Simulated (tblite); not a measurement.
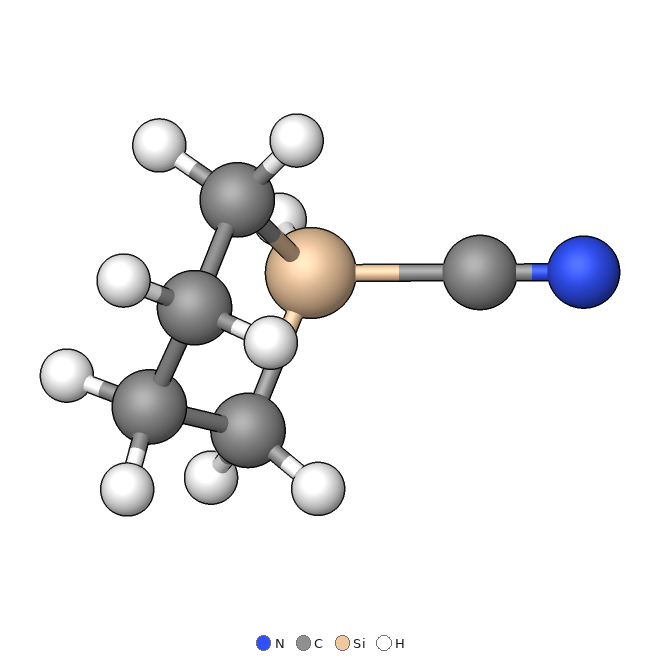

The picture comes from a calculation with tblite.

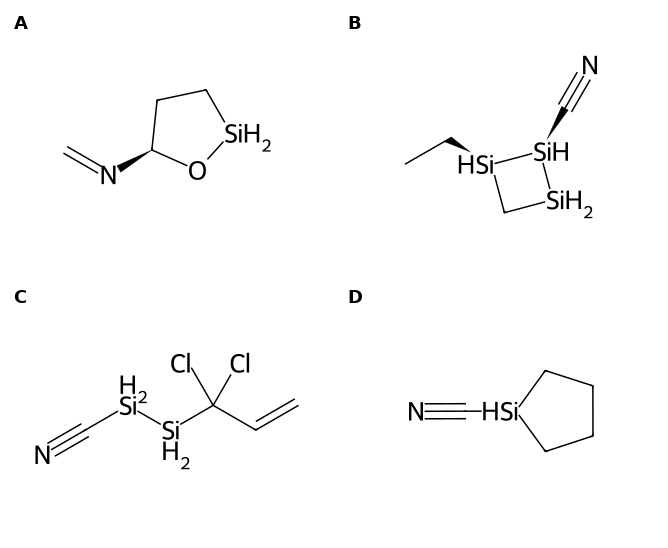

The first picture shows one of the molecules drawn in the second. Which?

D, `N#C[SiH]1CCCC1`.

Cost: 4 timed runs behind this (inputs of 16 to 19 atoms) needed 0.71 to 3.6 s of wall time each, on one thread of AMD EPYC 9R45 or Intel Xeon at 2.5 GHz. The hosts were shared with other jobs, which can slow a run.
